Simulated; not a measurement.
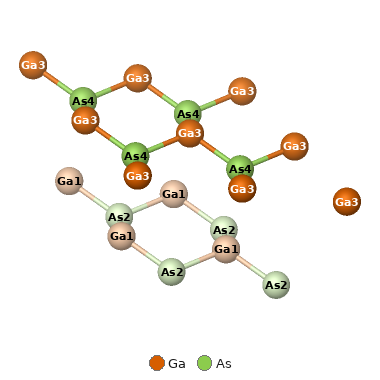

Two computed energy maps of cells of GaAs. The picture above is the structure of the first map (first grid point; the lower layer is drawn fainter).

Map 1

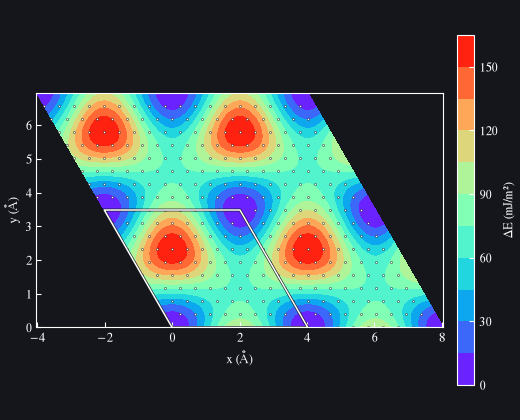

A bilayer of two GaAs sheets of the honeycomb type (4 atoms in the cell). The upper layer of a bilayer is slid over the lower one; relaxed at each slide: nothing; the origin of the map has As4 above Ga1; the distance between the facing planes is held at 3.64 Å. Places are given modulo a cell vector. The map is drawn in real space over the plane of the slide. The grid has 9 × 9 points; 19 points were computed and 62 follow by symmetry. Energies: mJ/m², counted from the lowest grid point. At a held distance the lowest stacking need not be the one that binds best once the distance relaxes. Computed with DFT PBE+D3(BJ), scalar-relativistic, plane waves, PAW. Settings: cutoff 420 eV, k-mesh 9×9×1, gaussian smearing 0.05 eV, no spin polarisation.

Drawn: filled contours, dots at the grid points, the outline of one cell of the 2 × 2 shown. Between grid points the surface is interpolated.

Map 2

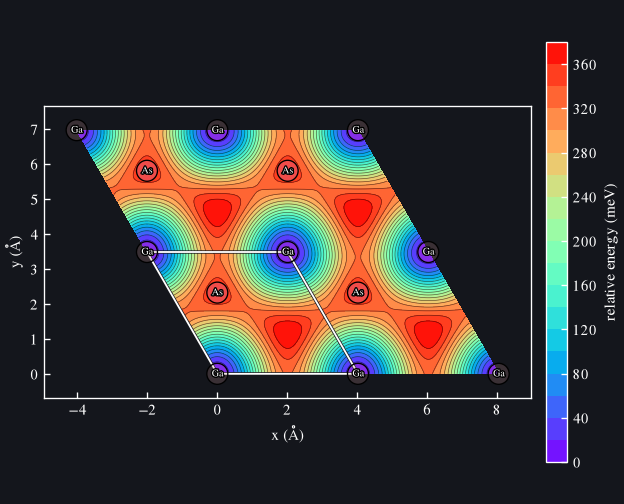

Br on a two-dimensional sheet of GaAs of the honeycomb type (2 atoms of substrate and one adsorbate in a 1 × 1 cell). 
- Br is moved over the surface cell at a fixed height above a rigid substrate; the origin of the map has the adsorbate above Ga1; the height is held at 3.00 Å.
- Places are given modulo a cell vector. The map is drawn in real space over the plane of the surface.
- The grid has 9 × 9 points; 19 points were computed and 62 follow by symmetry.
- All energies are given in meV relative to the lowest grid point.
- With one adsorbate in each 1 × 1 cell, its nearest image is 4.0 Å away, so neighbouring adsorbates interact. At a fixed height the lowest place need not be the adsorption site.
- The calculation used DFT PBE+D3(BJ), scalar-relativistic, plane waves, PAW. Settings: cutoff 420 eV, k-mesh 9×9×1, gaussian smearing 0.05 eV, spin-polarised.

The picture shows filled contours, labelled circles for the atoms of the top layer, the outline of one cell of the 2 × 2 shown. Between grid points the surface is interpolated.

Question: Summarise the maps one by one.

Answer: Map 1: The lowest grid point is at (0/9, 0/9) of the cell vectors. The highest grid point, (3/9, 6/9) of the cell vectors, lies 164 mJ/m² above the lowest. On the interpolated surface the easiest way out of the lowest well to its copy in the next cell or period passes a barrier of about 73 mJ/m². Facing atoms of the upper layer at the lowest point: As above Ga; at the highest: As above As of a deeper plane.
Map 2: The lowest grid point is at the top site over a surface Ga atom, (0/9, 0/9) of the cell vectors. It is the only kind of minimum in the scanned range. The highest grid point, a sixfold hollow (As–As–As–Ga–Ga–Ga), (6/9, 3/9) of the cell vectors, lies 378 meV above the lowest. On the interpolated surface the easiest way out of the lowest well to its copy in the next cell or period passes a barrier of about 320 meV. At the lowest point the adsorbate has 1 Ga at 3.00 Å as nearest neighbours, at the highest 3 Ga at 3.79 Å.

PAW datasets: the set soft_1.

Of two timed runs behind this (inputs of 3 to 4 atoms), the shorter took 17 min of wall time and the longer 21 min, on one thread of Arm Neoverse N1 or Arm Neoverse V1. Launch command: `dft run input.yaml --threads 1 --pin off --max-ram 3072MiB --backend cpu --events-out ev --progress --plain --runs-dir out`. The hosts were shared, so the times are rough. The program was a development build.
